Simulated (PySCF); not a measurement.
**CsBr (SMILES [Br][Cs]) at 6 levels**

Wanted: a comparison of 6 runs (HF/3-21G, BLYP/def2-TZVPP, M06-L/def2-TZVPP, TPSS/def2-TZVPP, revPBE/def2-TZVPP, wB97X/def2-TZVPP) of CsBr. The job is set up through a Python script.

Program for the calculation: PySCF 2.14.0.

3 further runs of the same task are left out: 3 set aside as unsound or not needed.

### 1 Starting point

The species is CsBr (2 atoms), meant as a singlet with charge 0. As SMILES, `[Br][Cs]`. The Br1–Cs2 distance was set to 5.530 Å, away from the relaxed value.

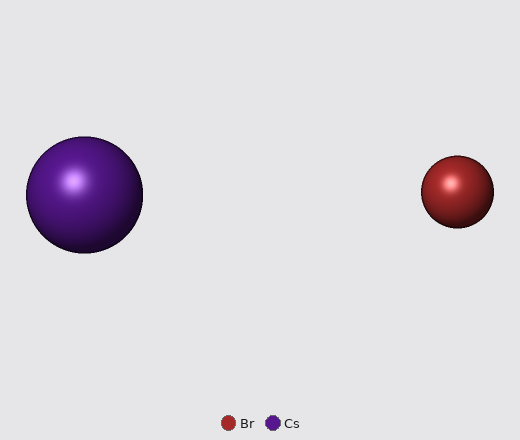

Viewed from a chosen angle; bromine red, caesium purple.

### 2 A single-point energy at HF/3-21G (run 1)

job.py reads:

```python
from pyscf import gto, scf

system = gto.Mole()
system.atom = '''
Br   0.000000   0.000000  -2.457849
Cs   0.000000   0.000000   3.072251
'''
system.basis = '3-21g'
system.max_memory = 1860
system.verbose = 4
system.build()

hf = scf.RHF(system)
hf.conv_tol = 1e-10
hf.kernel()
if not hf.converged:
    hf = hf.newton().run(hf.mo_coeff, hf.mo_occ)

etot = hf.e_tot
print('Final energy', etot)
```

Started as:

```
$ OMP_NUM_THREADS=1 python job.py
```

What it wrote:

```text
PySCF version 2.14.0

[... 52 lines left out ...]
converged SCF energy = -10090.1473680374
Final energy -10090.147368037362
```

Wall time 0.66 s (1 thread of Arm Neoverse V2, shared host); peak memory 0.12 GiB.

### 3 A single-point energy at BLYP/def2-TZVPP (core potential) (run 2)

run.py reads:

```python
from pyscf import gto, dft

mol = gto.M(
    atom='''
Br     0.000000     0.000000    -2.457849
Cs     0.000000     0.000000     3.072251
''',
    verbose=3,
    spin=0,
    ecp={'Cs': 'def2-svp'},
    basis='def2-tzvpp',
    max_memory=1860,
)

mf = dft.RKS(mol)
mf.xc = 'blyp'
mf.grids.level = 5
mf.conv_tol = 1e-10
mf.kernel()
if not mf.converged:
    mf = mf.newton().run(mf.mo_coeff, mf.mo_occ)

etot = mf.e_tot
print('E(%s) = %.9f' % ('BLYP', etot))
```

Started as:

```
$ OMP_NUM_THREADS=1 python run.py
```

What it wrote:

```text
converged SCF energy = -2594.32916183968
E(BLYP) = -2594.329161840
```

It took 17 s on 1 thread of Arm Neoverse V2, shared host; peak memory 0.39 GiB.

Runs 3 to 5 aren't shown in full; the table further down has their settings and results.

### 4 A single-point energy at wB97X/def2-TZVPP (core potential) (run 6)

calc.py reads:

```python
from pyscf import gto, dft

mol = gto.M(
    atom=[
    ('Br', (0.000000, 0.000000, -2.457849)),
    ('Cs', (0.000000, 0.000000, 3.072251)),
],
    charge=0,
    spin=0,
    basis='def2-tzvpp',
    ecp={'Cs': 'def2-svp'},
    max_memory=1860,
    verbose=3,
)

mf = dft.RKS(mol, xc='wb97x')
mf.conv_tol = 1e-10
mf.grids.level = 5
mf.kernel()
if not mf.converged:
    mf = mf.newton().run(mf.mo_coeff, mf.mo_occ)

etot = mf.e_tot
print('E = %.10f Eh' % etot)
```

Started as:

```
$ OMP_NUM_THREADS=1 python calc.py
```

What it wrote:

```text
converged SCF energy = -2594.36660730282
E = -2594.3666073028 Eh
```

It took 11 s on 1 thread of Arm Neoverse V2, shared host; peak memory 0.39 GiB.

### 5 Overview of the runs

| run | level | core potential | integration grid | energy (Eh) | dipole moment (D) | HOMO energy (eV) | LUMO energy (eV) | wall time |
| --- | --- | --- | --- | --- | --- | --- | --- | --- |
| 1 | HF/3-21G | – | – | -10090.147368 | 25.27 | -5.08 | -0.74 | 0.66 s |
| 2 | BLYP/def2-TZVPP (core potential) | def2-svp | 5 | -2594.329162 | 20.09 | -3.06 | -2.93 | 17 s |
| 3 | M06-L/def2-TZVPP (core potential) | def2-svp | 5 | -2594.235261 | 24.04 | -2.66 | -2.33 | 16 s |
| 4 | TPSS/def2-TZVPP (core potential) | def2-svp | 5 | -2594.249987 | 21.59 | -3.04 | -2.81 | 16 s |
| 5 | revPBE/def2-TZVPP (core potential) | def2-svp | 5 | -2594.145801 | 20.61 | -3.07 | -2.92 | 14 s |
| 6 | wB97X/def2-TZVPP (core potential) | def2-svp | 5 | -2594.366607 | 24.75 | -5.87 | -1.02 | 11 s |

### 6 Summary of results

| quantity | value |
| --- | --- |
| run 6: total energy | -2594.36661 Eh |
| run 6: dipole moment | 24.75 D |
| run 6: HOMO energy | -5.87 eV |
| run 6: LUMO energy | -1.02 eV |
| run 6: HOMO–LUMO gap | 4.85 eV |

**Reading.** The dipole moment (its size) runs from 20.09 D (BLYP/def2-TZVPP) to 25.27 D (HF/3-21G). The two ends differ in method and basis and core potential. The HOMO–LUMO gap runs from 0.13 eV (BLYP/def2-TZVPP) to 4.85 eV (wB97X/def2-TZVPP). Totals of different functionals can't be ranked against each other. Some runs of one species differ in core potentials or relativity; totals across that change don't compare. In run 1 relativity is left out where basis or elements ask for it. All runs together took 75 s, the longest 17 s.
